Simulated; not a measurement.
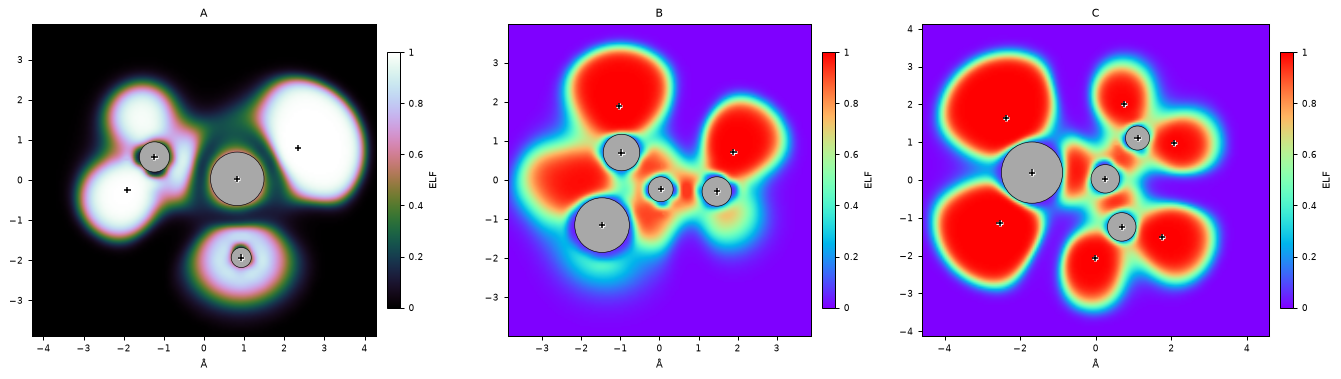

The electron localisation function of 3 systems, each on a plane through atoms (crosses mark nuclei in the plane; grey discs cover the cores).

These are results of RKS PBE0-D4/def2-TZVPP, not measurements.

System 1: CH3FIIn, the plane of atoms F1, In2 and H5. Geometry: PBE0-D4/def2-TZVP; core potentials replace the inner electrons of In and I.

```xyz
7

F    -1.2557   -2.1590    0.1349
In   -1.1366   -0.2008    0.1675
C     0.9333    0.3232    0.2270
I     1.3175    0.7361   -1.8545
H    -2.6376    0.5812    0.0572
H     1.5798   -0.5063    0.4992
H     1.1993    1.2257    0.7689
```

System 2: CH6BNSi (SMILES CN1B[SiH2]1), the plane of atoms C1, N2 and B3. Geometry: PBE0-D4/def2-TZVP.

```xyz
10

C     0.0844    1.4443    0.0636
N    -0.0321    0.0143    0.1588
B    -0.3393   -0.9440    1.0951
Si    0.0920   -1.5228   -0.6883
H    -0.6139    1.8358   -0.6809
H     1.0944    1.7256   -0.2460
H    -0.1309    1.9114    1.0273
H    -0.6412   -0.9469    2.2450
H    -0.8859   -1.7095   -1.7934
H     1.4555   -1.8592   -1.1783
```

System 3: C2H6AlN (SMILES C=[C](N)[AlH2]), the plane of atoms H9, Al4 and H10. Geometry: PBE0-D4/def2-TZVP.

```xyz
10

C    -1.2556   -0.1836   -0.6252
C    -0.0232   -0.2471   -0.0831
N     0.7936   -1.3529   -0.2010
Al    0.4679    1.3378    0.9346
H    -1.6766   -0.9843   -1.2333
H    -1.8877    0.6801   -0.4597
H     1.7793   -1.2253   -0.0571
H     0.5717   -2.0294   -0.9159
H     1.9332    1.4768    1.5406
H    -0.6192    2.4767    1.1030
```

> Which map belongs to which system?

Panel A is system 1, CH3FIIn: the plane holds F, In, C and H. In–F (1.96 Å): the ELF peaks at about 0.85 in the valence shell of F, 0.6 Å from its nucleus, and drops to about 0.15 between the two atoms. Panel B is system 2, CH6BNSi: the plane holds C, N, B, Si and H. B–N (1.37 Å): the ELF peaks at about 0.90 between the atoms (a short, strongly polar bond). Panel C is system 3, C2H6AlN: the plane holds C, N, Al and H. C–C (1.35 Å): the ELF peaks at about 0.95 between the atoms, as expected for localised, covalent bonding.

Timing: 3 timed runs behind this (PBE0-D4/def2-TZVPP single point; inputs of 7 to 10 atoms) needed 2.8 to 5.5 s of wall time each, on 2 threads of Arm Neoverse V1 or Arm Neoverse V2. Launch command: `dft run in.yaml --threads 2 --pin off --events-out ev --progress --plain --max-ram 4352MiB`. The hosts were shared with other jobs. The program was a development build.
